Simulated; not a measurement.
# LiZnC5: a trial structure relaxed

The task: take a trial cell of LiZnC5 to zero force and stress.

Method: DFT PBE, scalar-relativistic, plane waves, PAW.

### 1 The structure to begin with

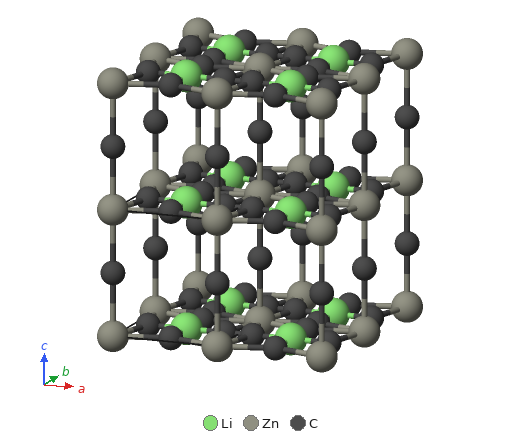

The starting structure, seen slightly off an axis (lithium green, zinc grey, carbon dark grey). 2×2×2 cells are drawn. Atoms on the faces are drawn again on the opposite ones.

As a file:

```xyz
7
Lattice="3.8036 0.0000 0.0000 0.0000 3.8036 0.0000 0.0000 0.0000 4.3897" Properties=species:S:1:pos:R:3 pbc="T T T"
Li    1.9018    1.9018    0.0000
Zn    0.0000    0.0000    0.0000
C     0.5091    1.9018    0.0000
C     3.2946    1.9018    0.0000
C     1.9018    0.5091    0.0000
C     1.9018    3.2946    0.0000
C     0.0000    0.0000    2.1948
```

A structure generator made this guess: random cell by space group and Wyckoff sites (P4/mmm, No. 123). Its size is a rough estimate.

### 2 A first look at the guess

File input.yaml:

```yaml
crystal:
  lattice:
    - [3.80363844, 0.0, 0.0]
    - [0.0, 3.80363844, 0.0]
    - [0.0, 0.0, 4.38966246]
  atoms:
    - { symbol: Li, position: [0.5, 0.5, 0.0] }
    - { symbol: Zn, position: [0.0, 0.0, 0.0] }
    - { symbol: C, position: [0.13383869, 0.5, 0.0] }
    - { symbol: C, position: [0.86616131, 0.5, 0.0] }
    - { symbol: C, position: [0.5, 0.13383869, 0.0] }
    - { symbol: C, position: [0.5, 0.86616131, 0.0] }
    - { symbol: C, position: [0.0, 0.0, 0.5] }
basis:
  ecutwfc: 420
kpoints:
  mp_grid: { grid: [4, 4, 4] }
hamiltonian:
  xc: pbe
scf:
  occupations: { method: gaussian, width: 0.1 }
  lower_state_search: "off"
output:
  forces: true
  stress: true
  eigenvalues: true
```

Started as:

```sh
$ dft run input.yaml --threads 1 --pin off --max-ram 2048MiB --backend cpu --events-out ev --progress --plain --runs-dir out
```

The program printed, shortened:

```text
Warning: RAYON_NUM_THREADS=1 ignored (pool sized by the plan → 1); use --threads N
[...]
Pseudopotentials: kind: paw
Pseudopotential: Li, paw, valence charge 3, recommended cutoff 420 eV (normal), Li.paw
Pseudopotential: Zn, paw, valence charge 12, recommended cutoff 420 eV (normal), Zn.paw
Pseudopotential: C, paw, valence charge 4, recommended cutoff 420 eV (normal), C.paw
Functional definition: PBE
[...]
Crystal: 7 atoms, lattice volume = 63.508 Å³
Basis set: ecut = 420 eV, 1239 PW (Γ), exchange–correlation on 54×54×60 points (8 copies of the dense FFT grid, shifted against one another)
Bands: 25, of which v1, the nominal top of the filled ones, is band 18 counted from 1 (17 counted from 0)
Symmetry: 16 space group operations
[...]
E sigma→0 (E₀):  -4743.485214 eV
Entropy (-TS):   -0.025465 eV (-3.638 meV/atom)
Fermi energy:    7.913134 eV
[...]
--- Forces (eV/Å), atoms counted from 1 ---
  atom   1  Li     0.00000000    -0.00000000     0.00000000
  atom   2  Zn     0.00000000     0.00000000     0.00000000
  atom   3  C     29.62024396     0.00000000     0.00000000
  atom   4  C    -29.62024396     0.00000000     0.00000000
  atom   5  C      0.00000000    29.62024396     0.00000000
  atom   6  C      0.00000000   -29.62024396     0.00000000
  atom   7  C     -0.00000000     0.00000000     0.00000000
[...]
--- Stress (GPa, compression-positive) ---
      215.455638       0.000000       0.000000
        0.000000     215.455638       0.000000
        0.000000       0.000000       5.199360
  P = ⅓ Tr σ = 145.3702 GPa (1453.702 kbar)
--- Band table (eV; the first three rows and the last of 18) ---
[... band rows left out ...]
[...]
```

It took 4.3 s on 1 thread of Arm Neoverse V1, shared host; peak memory 0.31 GiB.

The probe gives pressure 145.4 GPa, largest force 29.62 eV/Å, gap on this mesh none (metal). A guess like this is first relaxed loosely on the coarse mesh.

(Continued in part 2 of 3.)
